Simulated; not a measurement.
**BBrClH3OSi: density, localisation and related maps**

The calculation's input:

```
crystal:
  periodic: [false, false, false]
  atoms:
    - {symbol: B, position_ang: [1.298850, -1.281518, -1.021165]}
    - {symbol: Br, position_ang: [0.940785, 1.490579, 1.726680]}
    - {symbol: Cl, position_ang: [1.959207, -2.156623, 0.375844]}
    - {symbol: O, position_ang: [0.358892, -0.335372, -0.853293]}
    - {symbol: Si, position_ang: [-0.461779, 0.309056, 0.464088]}
    - {symbol: H, position_ang: [1.703270, -1.555374, -2.117643]}
    - {symbol: H, position_ang: [-1.049587, -0.781020, 1.275356]}
    - {symbol: H, position_ang: [-1.478543, 1.223207, -0.095734]}
basis:
  gaussian: {orbitals: def2-TZVPD}
magnetization: {spin_polarized: false}
hamiltonian: {xc: pbe0}
output: {forces: true, orbitals: {seedname: orbitals}}
```

Launched as:

```sh
dft run input.yaml --threads 2 --pin off --max-ram 4350MiB --events-out events.jsonl --progress --plain --runs-dir runs
```

Geometry: B3LYP-D3(BJ)/def2-SVP.

Level of theory: isolated molecule in a Gaussian basis; Kohn-Sham density functional theory, functional PBE0.

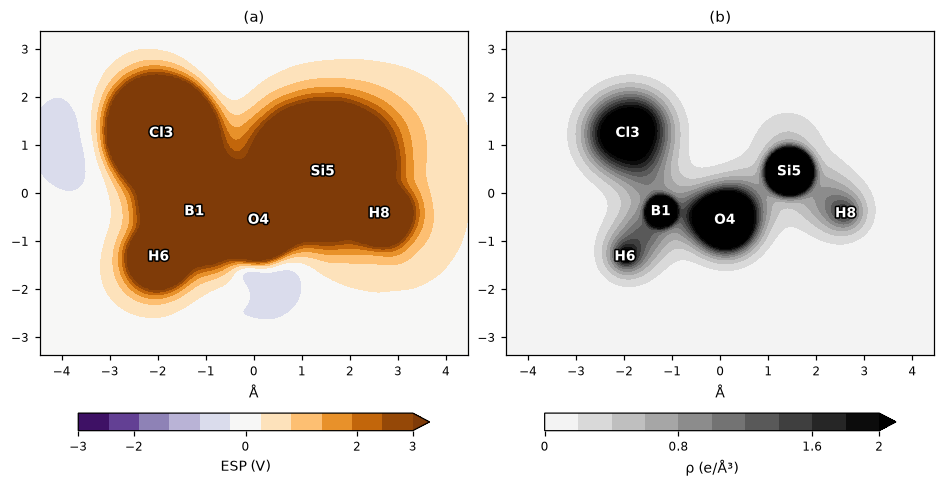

Figure 1. (a) molecular electrostatic potential; (b) total electron density on the plane of atoms Cl3, B1 and H6.

> What do the fields say about this system?

- The section cuts through B, Cl, O, Si and H sites.
- B–O (1.34 Å): ρ at the midpoint is about 2.2 e/Å³.
- Si–O (1.68 Å): the density is about 1.1 e/Å³ at the midpoint.
- B–Cl (1.78 Å): ρ at the midpoint is about 1.3 e/Å³.
- B–H (1.20 Å): ρ at the midpoint is about 1.3 e/Å³.
- Si–H (1.48 Å): the density is about 0.85 e/Å³ at the midpoint.
- Outside the dense part of the molecule the potential is most negative (−0.6 V) near O4.

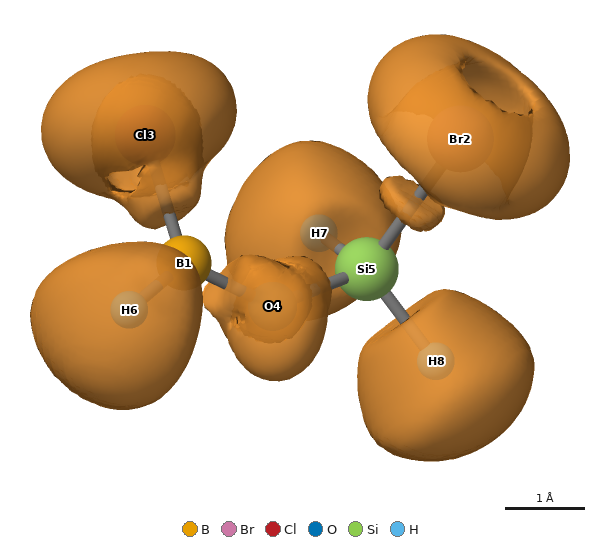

Figure 2. Isosurface of the ELF at 0.8 (orange), seen at a tilt. Only the valence region is drawn (cores and ρ < 0.01 e/Å³ removed).

> Where are the electrons localised?

The surface consists of one region between bonded Br–Si atoms (shared pairs), three regions around hydrogen nuclei, one region on Cl in which the atom's valence shell and bonds are merged, one region on O in which the atom's valence shell and bonds are merged and one ring or bowl of non-bonding electrons around Br. Along the contacts the grid gives the following. B–O (1.34 Å): the ELF peaks at about 0.90 between the atoms, as expected for a shared but strongly polarised pair. Si–O (1.68 Å): the ELF peaks at about 0.90 between the atoms (a shared but strongly polarised pair).

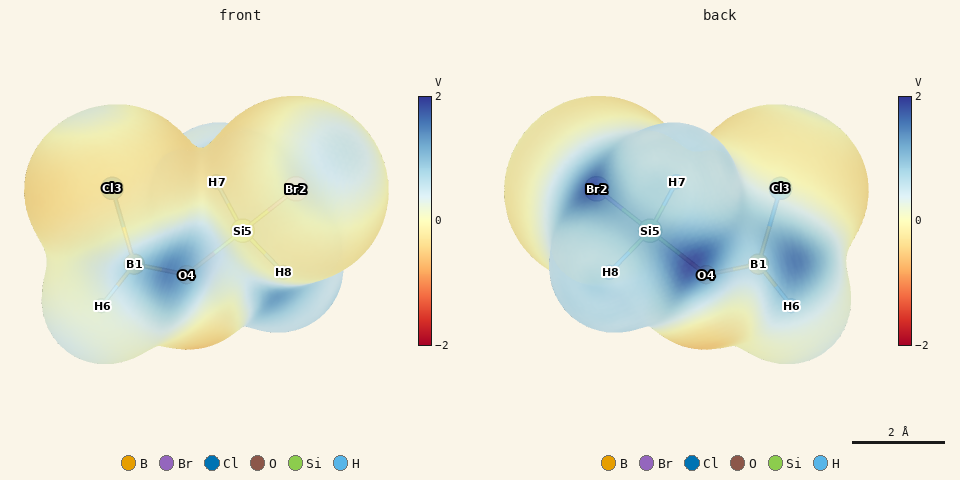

Figure 3. The electrostatic potential painted on the density surface at 0.002 e/bohr³, seen from the front and from behind; red is negative and blue positive.

> Where is the surface potential most negative and most positive?

The most negative region (about −0.5 V) lies over O4, the most positive (about +1.8 V) over Si5. Br2 shows a σ-hole: about +0.5 V at the tip opposite its bond, against about −0.2 V on its flanks. Cl3 shows a σ-hole: about +0.3 V at the tip opposite its bond, against about −0.2 V on its flanks.

Run time: the run behind this (8 atoms in its input) took 18 s of wall time on 2 threads of Arm Neoverse V1. The host was shared, and the program was a development build.
